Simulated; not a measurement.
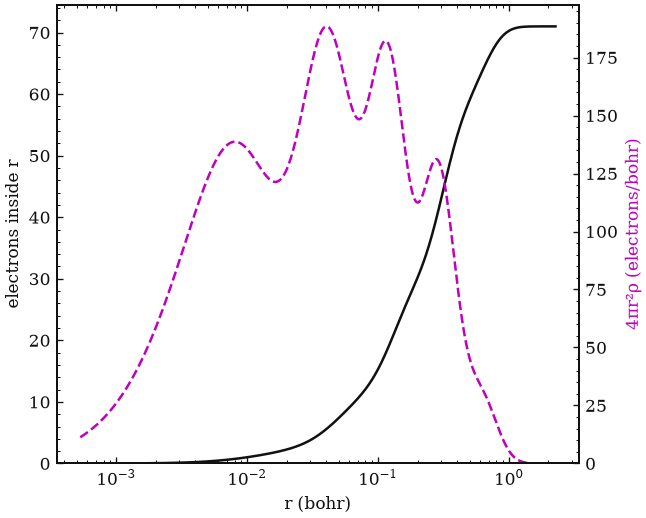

The americium ion Am²⁴⁺; electrons: [Xe] 4f14 5d3 (high spin). Level of theory: scalar-relativistic Kohn-Sham, HCTH/407, spin-polarised, spherical densities, finite nucleus. Computed with the in-house radial solver.

The plot shows the number of electrons inside radius r (solid) and the radial density 4πr²ρ (dashed).

Q: Read the plot.

Answer: The count levels off at 71 electrons. Half of them lie within 0.245 bohr, 90 % within 0.629 bohr and 99 % within 1.00 bohr. The radial density has minima at 0.0164, 0.0714 and 0.200 bohr, where the count stands at 1.8, 10.8 and 30.3; these part the shells that the density resolves.

Cost: the run behind this took 0.22 s on one thread (processor not recorded).
